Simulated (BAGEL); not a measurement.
**C2H3F2Si (SMILES [H]/[C]=C\[SiH](F)F) at ROHF/6-31G(d) (density fitting with qzvpp-jkfit, spherical functions)**

Aim: the vertical doublet–quartet gap of C2H3F2Si at ROHF/6-31G* (density fitting with qzvpp-jkfit, spherical functions), from 2 runs. 

The calculation is run with BAGEL 1.2.2.

## 1. The system as given

C2H3F2Si has 8 atoms, charge 0, and is taken as a doublet. SMILES: `[H]/[C]=C\[SiH](F)F`. The coordinates come from a PBE0-D4/def2-TZVP relaxation. This is one conformer, not always the lowest.

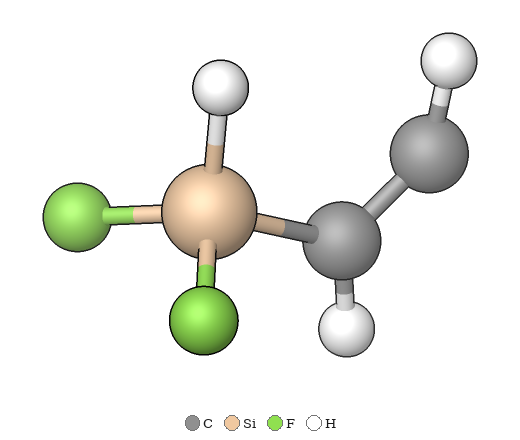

The structure, seen from a chosen angle (carbon grey, silicon light orange, fluorine green, hydrogen white).

## 2. The energy at ROHF/6-31G(d) (density fitting with qzvpp-jkfit, spherical functions)

Input file input.json:

```json
{ "bagel" : [

{
  "title" : "molecule",
  "basis" : "6-31gs.json",
  "df_basis" : "qzvpp-jkfit",
  "angstrom" : true,
  "geometry" : [
    { "atom" : "C", "xyz" : [    0.855200,    0.475100,    1.494400 ] },
    { "atom" : "C", "xyz" : [    0.948700,    0.119800,    0.241900 ] },
    { "atom" : "Si", "xyz" : [   -0.602400,   -0.240700,   -0.691900 ] },
    { "atom" : "F", "xyz" : [   -0.572000,   -1.723000,   -1.260300 ] },
    { "atom" : "F", "xyz" : [   -0.719900,    0.713400,   -1.955600 ] },
    { "atom" : "H", "xyz" : [    0.063700,    0.635800,    2.215100 ] },
    { "atom" : "H", "xyz" : [    1.921500,    0.036900,   -0.245900 ] },
    { "atom" : "H", "xyz" : [   -1.802600,   -0.074200,    0.146400 ] }
  ]
},
{ "title" : "rohf", "charge" : 0, "nopen" : 1 },
{ "title" : "print", "file" : "orbitals.molden", "orbitals" : true }

]}
```

The basis set 6-31G* is read from a file made from the Basis Set Exchange's data (not shown).

Started as:

```console
$ BAGEL_NUM_THREADS=1 BAGEL input.json > input.out
```

The program printed:

```text
* using 1 threads per process

  ===============================================================
  ===============================================================

  *** Geometry ***

  { "atom" : "C", "xyz" : [      1.616094,      0.897809,      2.824007 ] },
  { "atom" : "C", "xyz" : [      1.792783,      0.226389,      0.457125 ] },
  { "atom" : "Si", "xyz" : [     -1.138371,     -0.454857,     -1.307502 ] },
  { "atom" : "F", "xyz" : [     -1.080923,     -3.255998,     -2.381622 ] },
  { "atom" : "F", "xyz" : [     -1.360414,      1.348131,     -3.695548 ] },
  { "atom" : "H", "xyz" : [      0.120376,      1.201488,      4.185932 ] },
  { "atom" : "H", "xyz" : [      3.631109,      0.069731,     -0.464684 ] },
  { "atom" : "H", "xyz" : [     -3.406420,     -0.140218,      0.276656 ] },

  Number of auxiliary basis functions:      486

  Since a DF basis is specified, we compute 2- and 3-index integrals:
    o Being stored without compression. Storage requirement is 0.025 GB

  Number of basis functions:       80
  Number of electrons      :       47

    * METHOD: MOLECULE                             0.23

  *** Open-shell HF ***

  === Nuclear Repulsion ===
   221.9496659392

      * DIIS with orbital gradients will be used.

  === ROHF iteration (6-31gs.json) ===
      0       -565.06723819          0.04312450           0.12
      1       -565.24094327          0.02572121           0.12
      2       -565.29422762          0.01521490           0.12
      3       -565.32201399          0.00165622           0.12
      4       -565.32323055          0.00070497           0.12
      5       -565.32355430          0.00023285           0.12
      6       -565.32363446          0.00007828           0.12
      7       -565.32366367          0.00002936           0.12
      8       -565.32366856          0.00000998           0.12
      9       -565.32366950          0.00000289           0.12
     10       -565.32366960          0.00000124           0.12
     11       -565.32366964          0.00000040           0.12
     12       -565.32366965          0.00000018           0.12
     13       -565.32366966          0.00000006           0.12
     14       -565.32366967          0.00000003           0.12
     15       -565.32366967          0.00000001           0.12
     16       -565.32366967          0.00000001           0.12
    * SCF iteration converged.

    * S^2 (ROHF) is 0.7500

    * Permanent dipole moment:
           (   -0.062140,    -0.240177,    -0.826298) a.u.

    * METHOD: ROHF                                 2.13

    * METHOD: PRINT                                0.01

  ===============================================================
```

Run time: 2.6 s. Hardware: 1 thread of Intel Xeon Platinum 8488C (Sapphire Rapids), shared host; peak memory 0.11 GiB.

## 3. The quartet

Input file calc.json:

```json
{ "bagel": [

{
  "title": "molecule",
  "basis": "6-31gs.json",
  "df_basis": "qzvpp-jkfit",
  "angstrom": true,
  "geometry": [
    { "atom": "C", "xyz": [       0.855200,       0.475100,       1.494400 ] },
    { "atom": "C", "xyz": [       0.948700,       0.119800,       0.241900 ] },
    { "atom": "Si", "xyz": [      -0.602400,      -0.240700,      -0.691900 ] },
    { "atom": "F", "xyz": [      -0.572000,      -1.723000,      -1.260300 ] },
    { "atom": "F", "xyz": [      -0.719900,       0.713400,      -1.955600 ] },
    { "atom": "H", "xyz": [       0.063700,       0.635800,       2.215100 ] },
    { "atom": "H", "xyz": [       1.921500,       0.036900,      -0.245900 ] },
    { "atom": "H", "xyz": [      -1.802600,      -0.074200,       0.146400 ] }
  ]
},

{ "title": "rohf", "charge": 0, "nopen": 3 },

{ "title": "print", "file": "orbitals.molden", "orbitals": true }

]}
```

The basis set 6-31G* is read from a file made from the Basis Set Exchange's data (not shown).

Started as:

```console
$ BAGEL_NUM_THREADS=1 BAGEL calc.json > calc.out
```

The program printed:

```text
* using 1 threads per process

  ===============================================================
  ===============================================================

  *** Geometry ***

  { "atom" : "C", "xyz" : [      1.616094,      0.897809,      2.824007 ] },
  { "atom" : "C", "xyz" : [      1.792783,      0.226389,      0.457125 ] },
  { "atom" : "Si", "xyz" : [     -1.138371,     -0.454857,     -1.307502 ] },
  { "atom" : "F", "xyz" : [     -1.080923,     -3.255998,     -2.381622 ] },
  { "atom" : "F", "xyz" : [     -1.360414,      1.348131,     -3.695548 ] },
  { "atom" : "H", "xyz" : [      0.120376,      1.201488,      4.185932 ] },
  { "atom" : "H", "xyz" : [      3.631109,      0.069731,     -0.464684 ] },
  { "atom" : "H", "xyz" : [     -3.406420,     -0.140218,      0.276656 ] },

  Number of auxiliary basis functions:      486

  Since a DF basis is specified, we compute 2- and 3-index integrals:
    o Being stored without compression. Storage requirement is 0.025 GB

  Number of basis functions:       80
  Number of electrons      :       47

    * METHOD: MOLECULE                             0.23

  *** Open-shell HF ***

  === Nuclear Repulsion ===
   221.9496659392

      * DIIS with orbital gradients will be used.

  === ROHF iteration (6-31gs.json) ===
      0       -564.93810147          0.04211602           0.12
      1       -565.11168532          0.02586378           0.11
      2       -565.16723559          0.01545856           0.11
      3       -565.19647521          0.00175004           0.12
      4       -565.19793804          0.00050892           0.12
      5       -565.19829368          0.00018916           0.12
      6       -565.19836349          0.00004517           0.12
      7       -565.19839480          0.00001788           0.12
      8       -565.19839915          0.00000488           0.12
      9       -565.19840146          0.00000171           0.12
     10       -565.19840193          0.00000081           0.11
     11       -565.19840198          0.00000036           0.11
     12       -565.19840199          0.00000012           0.11
     13       -565.19840201          0.00000006           0.11
     14       -565.19840201          0.00000003           0.11
     15       -565.19840201          0.00000001           0.12
     16       -565.19840201          0.00000001           0.12
    * SCF iteration converged.

    * S^2 (ROHF) is 3.7500

    * Permanent dipole moment:
           (   -0.136390,    -0.200985,    -0.674796) a.u.

    * METHOD: ROHF                                 2.11

    * METHOD: PRINT                                0.01

  ===============================================================
```

Wall time 2.6 s (1 thread of Intel Xeon Platinum 8488C (Sapphire Rapids), shared host); peak memory 0.11 GiB.

## 4. Results

Level: ROHF/6-31G* (density fitting with qzvpp-jkfit, spherical functions).

```
                                        quantity          value
                           doublet: total energy  -565.32367 Eh
                          doublet: dipole moment         2.19 D
                                   doublet: ⟨S²⟩          0.750
                           quartet: total energy  -565.19840 Eh
                          quartet: dipole moment         1.82 D
                                   quartet: ⟨S²⟩          3.750
vertical energy of the quartet above the doublet       3.409 eV
```

At this shape the quartet lies 3.41 eV (79 kcal/mol) above the doublet.
